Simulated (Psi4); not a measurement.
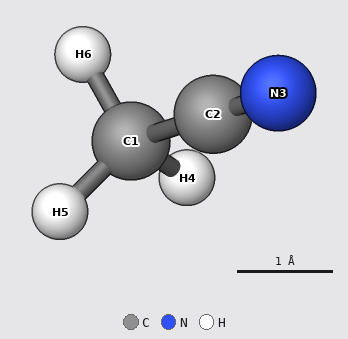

The structure (ball-and-stick view, seen at a tilt; atoms are numbered from 1 in the order of the input). Bond lengths as drawn: C–C 1.45 Å, C–H 1.09 Å and C–N 1.15 Å.

**Single-point calculation of C₂H₃N**

The run: single-point calculation of C₂H₃N, SMILES CC#N. Method and program: CCSD(T)/def2-TZVP, RHF (Psi4 1.11).

The geometry comes from this level: PBE0-D4/def2-TZVP.

Input file (run.py):
```python
import psi4

psi4.set_memory(2200000000)
psi4.set_num_threads(1)
psi4.core.set_output_file('psi4.out', False)

m = psi4.geometry("""
0 1
C     -0.53089966     0.63362517    -0.40491162
C      1.04864682    -1.25139554     0.79988327
N      2.30094943    -2.74607442     1.75496975
H      0.21943500     1.10125680    -2.26735010
H     -2.45101258    -0.08494319    -0.62213563
H     -0.58711901     2.34751228     0.73954432
units au
symmetry c1
no_reorient
no_com
""")

psi4.set_options({
    'basis': 'def2-TZVP',
    'puream': True,
    'e_convergence': 1e-09,
    'd_convergence': 1e-08,
    'scf_type': 'pk',
    'num_frozen_docc': 3,
})

e = psi4.energy("ccsd(t)", molecule=m)
print('E =', round(e, 9))
for k, v in sorted(psi4.core.scalar_variables().items()):
    print(f'{k:45s} {v:18.10f}')
```

Run as:
```bash
python run.py
```

Output:
```
=> Loading Basis Set <=

    Name: DEF2-TZVP
    Role: ORBITAL
    Keyword: BASIS

         ---------------------------------------------------------
                                   SCF
                              RHF Reference
                        1 Threads,   2098 MiB Core
         ---------------------------------------------------------

  ==> Geometry <==

    Molecular point group: c1
    Full point group: C1

    Geometry (in Bohr), charge = 0, multiplicity = 1:

       Center              X                  Y                   Z               Mass
    ------------   -----------------  -----------------  -----------------  -----------------
         C           -0.530899660000     0.633625170000    -0.404911620000    12.000000000000
         C            1.048646820000    -1.251395540000     0.799883270000    12.000000000000
         N            2.300949430000    -2.746074420000     1.754969750000    14.003074004430
         H            0.219435000000     1.101256800000    -2.267350100000     1.007825032230
         H           -2.451012580000    -0.084943190000    -0.622135630000     1.007825032230
         H           -0.587119010000     2.347512280000     0.739544320000     1.007825032230

  Running in c1 symmetry.

  Rotational constants: A =      5.31185  B =      0.21021  C =      0.21021 [cm^-1]
  Rotational constants: A = 159245.24893  B =   6301.80882  C =   6301.80855 [MHz]
  Nuclear repulsion =   58.755196711164928

  Charge       = 0
  Multiplicity = 1
  Electrons    = 22
  Nalpha       = 11
  Nbeta        = 11

  ==> Algorithm <==

  SCF Algorithm Type is PK.
  DIIS enabled.
  MOM disabled.
  Fractional occupation disabled.
  Guess Type is SAD.
  Energy threshold   = 1.00e-09
  Density threshold  = 1.00e-08
  Integral threshold = 1.00e-12

  ==> Primary Basis <==

  Basis Set: DEF2-TZVP
    Blend: DEF2-TZVP
    Number of shells: 45
    Number of basis functions: 111
    Number of Cartesian functions: 126
    Spherical Harmonics?: true
    Max angular momentum: 3

  ==> Integral Setup <==

  Using in-core PK algorithm.
   Calculation information:
      Number of atoms:                   6
      Number of AO shells:              45
      Number of primitives:             78
      Number of atomic orbitals:       126
      Number of basis functions:       111

      Integral cutoff                 1.00e-12
      Number of threads:                 1

  Performing in-core PK
  Using 38644872 doubles for integral storage.
  We computed 515583 shell quartets total.
  Whereas there are 536130 unique shell quartets.

  ==> DiskJK: Disk-Based J/K Matrices <==

    J tasked:                  Yes
    K tasked:                  Yes
    wK tasked:                  No
    Memory [MiB]:             1573
    Schwarz Cutoff:          1E-12

  Minimum eigenvalue in the overlap matrix is 1.5977590057E-04.
  Reciprocal condition number of the overlap matrix is 2.1876170938E-05.
    Using symmetric orthogonalization.

  ==> Pre-Iterations <==

  SCF Guess: Superposition of Atomic Densities via on-the-fly atomic UHF (no occupation information).

   -------------------------
    Irrep   Nso     Nmo
   -------------------------
     A        111     111
   -------------------------
    Total     111     111
   -------------------------

  ==> Iterations <==

                        Total Energy        Delta E     RMS |[F,P]|

   @RHF iter SAD:  -130.98952871046396   -1.30990e+02   0.00000e+00
   @RHF iter   1:  -131.87241223694733   -8.82884e-01   3.89957e-03 ADIIS/DIIS
   @RHF iter   2:  -131.93887184666178   -6.64596e-02   2.73779e-03 ADIIS/DIIS
   @RHF iter   3:  -131.97478252841290   -3.59107e-02   5.56973e-04 ADIIS/DIIS
   @RHF iter   4:  -131.97715284823522   -2.37032e-03   1.81265e-04 ADIIS/DIIS
   @RHF iter   5:  -131.97750020283843   -3.47355e-04   2.78189e-05 DIIS
   @RHF iter   6:  -131.97751049359090   -1.02908e-05   7.69628e-06 DIIS
   @RHF iter   7:  -131.97751091123249   -4.17642e-07   2.54805e-06 DIIS
   @RHF iter   8:  -131.97751096588794   -5.46555e-08   4.88259e-07 DIIS
   @RHF iter   9:  -131.97751096901322   -3.12528e-09   6.94581e-08 DIIS
   @RHF iter  10:  -131.97751096908132   -6.80984e-11   9.00089e-09 DIIS
  Energy and wave function converged.

  ==> Post-Iterations <==

    Orbital Energies [Eh]
    ---------------------

    Doubly Occupied:

       1A    -15.568161     2A    -11.284111     3A    -11.274746
       4A     -1.223116     5A     -1.043009     6A     -0.700092
       7A     -0.631180     8A     -0.631179     9A     -0.556239
      10A     -0.463371    11A     -0.463370

    Virtual:

      12A      0.119005    13A      0.174276    14A      0.174277
      15A      0.201841    16A      0.227301    17A      0.227305
      18A      0.264293    19A      0.323545    20A      0.323558
      21A      0.379890    22A      0.379891    23A      0.407338
      24A      0.497961    25A      0.532338    26A      0.587948
      27A      0.600009    28A      0.600013    29A      0.662342
      30A      0.662344    31A      0.708647    32A      0.807399
      33A      0.812137    34A      0.812144    35A      0.919981
      36A      0.920000    37A      1.042701    38A      1.125356
      39A      1.125364    40A      1.331866    41A      1.427763
      42A      1.427794    43A      1.447256    44A      1.478300
      45A      1.478333    46A      1.510760    47A      1.687532
      48A      1.687533    49A      1.738541    50A      1.752403
      51A      1.797840    52A      1.797857    53A      1.941317
      54A      1.941320    55A      1.978742    56A      2.239080
      57A      2.243958    58A      2.244017    59A      2.341762
      60A      2.555202    61A      2.555218    62A      2.576604
      63A      2.629161    64A      2.629176    65A      2.706681
      66A      2.745477    67A      2.745488    68A      2.913152
      69A      2.914290    70A      2.960316    71A      2.960410
      72A      3.034424    73A      3.086790    74A      3.086831
      75A      3.242201    76A      3.244838    77A      3.244838
      78A      3.336375    79A      3.336434    80A      3.443112
      81A      3.443133    82A      3.492453    83A      3.627134
      84A      3.645006    85A      3.811259    86A      3.811292
      87A      3.931398    88A      3.958556    89A      3.958603
      90A      4.256944    91A      4.256952    92A      4.346734
      93A      4.352062    94A      4.575346    95A      4.747675
      96A      4.747689    97A      4.842434    98A      4.977059
      99A      4.977066   100A      5.088989   101A      5.088995
     102A      5.225561   103A      5.569460   104A      5.569466
     105A      6.054692   106A      6.114813   107A      6.114819
     108A      6.539938   109A     23.482295   110A     24.406881
     111A     33.410220

    Final Occupation by Irrep:
              A
    DOCC [    11 ]
    NA   [    11 ]
    NB   [    11 ]

  @RHF Final Energy:  -131.97751096908132

   => Energetics <=

    Nuclear Repulsion Energy =             58.7551967111649276
    One-Electron Energy =                -293.7882648794608258
    Two-Electron Energy =                 103.0555571992145758
    Total Energy =                       -131.9775109690813224

Computation Completed

Properties will be evaluated at   0.000000,   0.000000,   0.000000 [a0]

Properties computed using the SCF density matrix

 Multipole Moments:

 ------------------------------------------------------------------------------------
     Multipole            Electronic (a.u.)      Nuclear  (a.u.)        Total (a.u.)
 ------------------------------------------------------------------------------------

 L = 1.  Multiply by 2.5417464519 to convert [e a0] to [Debye]
 Dipole X            :        -17.3499812           16.3944324           -0.9555488
 Dipole Y            :         20.7057264          -19.5653173            1.1404091
 Dipole Z            :        -13.2334845           12.5046767           -0.7288077
 Magnitude           :                                                    1.6567339

 ------------------------------------------------------------------------------------

	total time  =          3 seconds =       0.05 minutes
 MINTS: Wrapper to libmints.

   Calculation information:
      Number of threads:                 1
      Number of atoms:                   6
      Number of AO shells:              45
      Number of SO shells:              45
      Number of primitives:             78
      Number of atomic orbitals:       126
      Number of basis functions:       111

      Number of irreps:                  1
      Integral cutoff                 1.00e-12
      Number of functions per irrep: [ 111 ]

 OEINTS: Overlap, kinetic, potential, dipole, and quadrupole integrals
         stored in file 35.

      Computing two-electron integrals...done
      Computed 18639415 non-zero two-electron integrals.
        Stored in file 33.

	Wfn Parameters:
	--------------------
	Wavefunction         = CCSD_T
	Number of irreps     = 1
	Number of MOs        = 111
	Number of active MOs = 108
	AO-Basis             = NONE
	Semicanonical        = false
	Reference            = RHF
	Print Level          = 1

	IRREP	# MOs	# FZDC	# DOCC	# SOCC	# VIRT	# FZVR
	-----	-----	------	------	------	------	------
	 A	   111	    3	    8	    0	    100	    0
	Transforming integrals...
	IWL integrals will be deleted.
	(OO|OO)...
	Presorting SO-basis two-electron integrals.
	Sorting File: SO Ints (nn|nn) nbuckets = 1
	Constructing frozen core operators
	Starting first half-transformation.
	Sorting half-transformed integrals.
	First half integral transformation complete.
	Starting second half-transformation.
	Two-electron integral transformation complete.
	(OO|OV)...
	Starting second half-transformation.
	Two-electron integral transformation complete.
	(OO|VV)...
	Starting second half-transformation.
	Two-electron integral transformation complete.
	(OV|OO)...
	Starting first half-transformation.
	Sorting half-transformed integrals.
	First half integral transformation complete.
	Starting second half-transformation.
	Two-electron integral transformation complete.
	(OV|OV)...
	Starting second half-transformation.
	Two-electron integral transformation complete.
	(OV|VV)...
	Starting second half-transformation.
	Two-electron integral transformation complete.
	(VV|OO)...
	Starting first half-transformation.
	Sorting half-transformed integrals.
	First half integral transformation complete.
	Starting second half-transformation.
	Two-electron integral transformation complete.
	(VV|OV)...
	Starting second half-transformation.
	Two-electron integral transformation complete.
	(VV|VV)...
	Starting second half-transformation.
	Two-electron integral transformation complete.
	Frozen core energy     =   -136.80552716028458

	Size of irrep 0 of <ab|cd> integrals:    100.000 (MW) /    800.000 (MB)
	Total:                                   100.000 (MW) /    800.000 (MB)

	Size of irrep 0 of <ia|bc> integrals:      8.000 (MW) /     64.000 (MB)
	Total:                                     8.000 (MW) /     64.000 (MB)

	Size of irrep 0 of tijab amplitudes:       0.640 (MW) /      5.120 (MB)
	Total:                                     0.640 (MW) /      5.120 (MB)

	Nuclear Rep. energy          =     58.75519671116493
	SCF energy                   =   -131.97751096908132
	One-electron energy          =    -96.43124639819889
	Two-electron energy          =     42.50406587823562
	Reference energy             =   -131.97751096908291

	total time  =         18 seconds =       0.30 minutes
            **************************
            *                        *
            *        CCENERGY        *
            *                        *
            **************************

    Nuclear Rep. energy (wfn)     =   58.755196711164928
    SCF energy          (wfn)     = -131.977510969081322
    Reference energy    (file100) = -131.977510969082914

    Input parameters:
    -----------------
    Wave function   =     CCSD_T
    Reference wfn   =     RHF
    Brueckner       =     No
    Memory (Mbytes) =     2200.0
    Maxiter         =     50
    R_Convergence   =     1.0e-07
    E_Convergence   =     1.0e-09
    Restart         =     Yes
    DIIS            =     Yes
    AO Basis        =     NONE
    ABCD            =     NEW
    Cache Level     =     2
    Cache Type      =     LOW
    Print Level     =     1
    Num. of threads =     1
    # Amps to Print =     10
    Print MP2 Amps? =     No
    Analyze T2 Amps =     No
    Print Pair Ener =     No
    Local CC        =     No
    SCS-MP2         =     False
    SCSN-MP2        =     False
    SCS-CCSD        =     False

MP2 correlation energy -0.5050051233025844
                Solving CC Amplitude Equations
                ------------------------------
  Iter             Energy              RMS        T1Diag      D1Diag    New D1Diag    D2Diag
  ----     ---------------------    ---------   ----------  ----------  ----------   --------
     0        -0.505005123302584    0.000e+00    0.000000    0.000000    0.000000    0.163532
     1        -0.502310775567752    6.865e-02    0.010903    0.025475    0.025475    0.156716
     2        -0.517413944646171    2.601e-02    0.010659    0.024301    0.024301    0.167381
     3        -0.520808007763279    9.998e-03    0.012321    0.028128    0.028128    0.171977
     4        -0.520887804198579    2.805e-03    0.012451    0.028433    0.028433    0.173273
     5        -0.521020098700353    1.072e-03    0.012525    0.028590    0.028590    0.173905
     6        -0.521028723189500    2.383e-04    0.012520    0.028588    0.028588    0.173992
     7        -0.521030471772758    6.369e-05    0.012516    0.028579    0.028579    0.174009
     8        -0.521032039001375    1.717e-05    0.012515    0.028578    0.028578    0.174014
     9        -0.521032186804442    5.145e-06    0.012515    0.028577    0.028577    0.174015
    10        -0.521031928959340    1.634e-06    0.012515    0.028577    0.028577    0.174015
    11        -0.521032001976573    5.087e-07    0.012515    0.028577    0.028577    0.174015
    12        -0.521031977621740    1.625e-07    0.012515    0.028577    0.028577    0.174015
    13        -0.521031979176910    5.269e-08    0.012515    0.028577    0.028577    0.174015
    14        -0.521031979720866    1.871e-08    0.012515    0.028577    0.028577    0.174015
    15        -0.521031979129809    6.329e-09    0.012514    0.028577    0.028577    0.174015

    Iterations converged.

    Largest TIA Amplitudes:
              7   9         0.0170336796
              6  10         0.0170331094
              7  30         0.0113664548
              6  29         0.0113644829
              5  13         0.0101390094
              3   2         0.0098821097
              4   1         0.0098820618
              5  11         0.0092393996
              6  35        -0.0084652724
              7  36        -0.0084649631

    Largest TIjAb Amplitudes:
      6   6   1   1        -0.0404291768
      7   7   2   2        -0.0404273190
      7   7   5   5        -0.0369960042
      6   6   4   4        -0.0369951104
      6   6   1   4         0.0358563673
      6   6   4   1         0.0358563673
      7   7   2   5         0.0358558118
      7   7   5   2         0.0358558118
      6   7   1   2        -0.0246508793
      7   6   2   1        -0.0246508793

    SCF energy       (wfn)                    = -131.977510969081322
    Reference energy (file100)                = -131.977510969082914

    Opposite-spin MP2 correlation energy      =   -0.382998219573184
    Same-spin MP2 correlation energy          =   -0.122006903729401
    Singles MP2 correlation energy            =   -0.000000000000000
    MP2 correlation energy                    =   -0.505005123302584
      * MP2 total energy                      = -132.482516092385509

    Opposite-spin CCSD correlation energy     =   -0.414484398989636
    Same-spin CCSD correlation energy         =   -0.106547580140174
    Singles CCSD correlation energy           =    0.000000000000000
    CCSD correlation energy                   =   -0.521031979129809
      * CCSD total energy                     = -132.498542948212730

            **************************
            *                        *
            *        CCTRIPLES       *
            *                        *
            **************************

    Wave function   =    CCSD_T
    Reference wfn   =      RHF

    Nuclear Rep. energy (wfn)                =   58.755196711164928
    SCF energy          (wfn)                = -131.977510969081322
    Reference energy    (file100)            = -131.977510969082914
    CCSD energy         (file100)            =   -0.521031979129809
    Total CCSD energy   (file100)            = -132.498542948212730

    Number of ijk index combinations:              120
    Approx. words needed per explicit thread:         4000000
    Number of threads for explicit ijk threading:    1

    MKL num_threads set to 1 for explicit threading.

    (T) energy                                =   -0.024213657873121
      * CCSD(T) total energy                  = -132.522756606085835
```

Standard output:
```
E = -132.522756606
(T) CORRECTION ENERGY                              -0.0242136579
CC D1 DIAGNOSTIC                                    0.0285772348
CC D2 DIAGNOSTIC                                    0.1740153304
CC NEW D1 DIAGNOSTIC                                0.0285772348
CC T1 DIAGNOSTIC                                    0.0125144998
CCSD CORRELATION ENERGY                            -0.5210319791
CCSD DOUBLES ENERGY                                -0.5210319791
CCSD ITERATIONS                                    15.0000000000
CCSD OPPOSITE-SPIN CORRELATION ENERGY              -0.4144843990
CCSD SAME-SPIN CORRELATION ENERGY                  -0.1065475801
CCSD SINGLES ENERGY                                 0.0000000000
CCSD TOTAL ENERGY                                -132.4985429482
CCSD(T) CORRELATION ENERGY                         -0.5452456370
CCSD(T) TOTAL ENERGY                             -132.5227566061
CURRENT CORRELATION ENERGY                         -0.5452456370
CURRENT ENERGY                                   -132.5227566061
CURRENT REFERENCE ENERGY                         -131.9775109691
DD SOLVATION ENERGY                                 0.0000000000
HF KINETIC ENERGY                                 131.8032599690
HF POTENTIAL ENERGY                              -263.7807709381
HF TOTAL ENERGY                                  -131.9775109691
HF VIRIAL RATIO                                     2.0013220538
MP2 CORRELATION ENERGY                             -0.5050051233
MP2 DOUBLES ENERGY                                 -0.5050051233
MP2 OPPOSITE-SPIN CORRELATION ENERGY               -0.3829982196
MP2 SAME-SPIN CORRELATION ENERGY                   -0.1220069037
MP2 SINGLES ENERGY                                 -0.0000000000
MP2 TOTAL ENERGY                                 -132.4825160924
NUCLEAR REPULSION ENERGY                           58.7551967112
ONE-ELECTRON ENERGY                              -293.7882648795
PCM POLARIZATION ENERGY                             0.0000000000
PE ENERGY                                           0.0000000000
SCF ITERATION ENERGY                             -131.9775109691
SCF ITERATIONS                                     10.0000000000
SCF TOTAL ENERGY                                 -131.9775109691
TWO-ELECTRON ENERGY                               103.0555571992
```

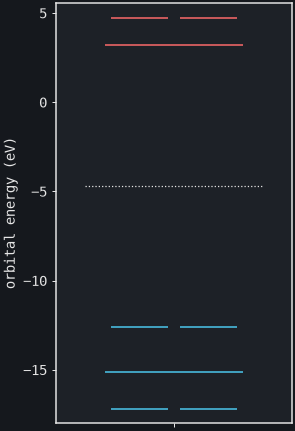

Orbital energies near the frontier (SCF reference); the dotted line parts filled from empty levels, and levels within 0.02 eV of each other stand side by side. Highest filled −12.61 eV, lowest empty 3.24 eV, 15.85 eV apart.

Key numbers:

| quantity | value |
| --- | --- |
| outcome | converged |
| total energy | −132.522757 hartree |
| SCF energy | −131.977511 hartree |
| MP2 energy | −132.482516 hartree |
| CCSD energy | −132.498543 hartree |
| correlation energy | −0.545246 hartree |
| (T) correction | −0.024214 hartree |
| basis functions | 111 |
| T1 diagnostic | 0.013 |
| HOMO of the SCF reference | −12.61 eV |
| LUMO of the SCF reference | 3.24 eV |
| hardware | 1 thread of AMD EPYC (Zen 3), 24 GiB of memory available, shared host |
| wall time | 66 s |
| peak memory | 1.7 GiB |
